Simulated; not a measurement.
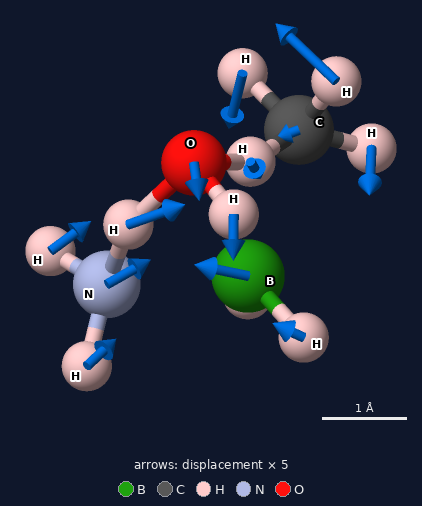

This is a saddle-point search of CH₁₀BNO (coarse preliminary run). The starting structure is drawn; blue arrows show the displacements, 5 times their true length. The two geometries are superimposed by the best rigid fit.

A ball-and-stick model, seen from a free direction.

The reaction that was planned forms B1–N6, H5–O8, C2–H7 and breaks B1–C2, H5–N6, H7–O8 (atoms numbered from 1 in input order).

Level of theory: RKS PBE0-D4/def2-SVP.

> Atoms of which element are displaced furthest, and by how much?

Hydrogen: up to 0.22 Å, against 0.14 Å for boron.

> What happened in the run?

The largest move after the best rigid fit is that of an H atom, 0.22 Å. By element the largest moves are H 0.22 Å, B 0.14 Å, N 0.13 Å, O 0.10 Å, C 0.06 Å. Some distances before and after: B–N 1.803 → 1.546 Å, H–O 1.279 → 1.089 Å, B–H 1.907 → 1.782 Å, H–N 1.337 → 1.446 Å. Among the angles between lasting bonds that change: H–C–H 140.8° → 129.6°, H–C–H 110.0° → 118.1°, H–C–H 70.1° → 74.8°. The search converged after 16 steps with a largest force component of 0.0031 eV/Å and a curvature of −8.56 eV/Å² along the mode that it followed. The run took of the order of 4 core-minutes on a shared host.
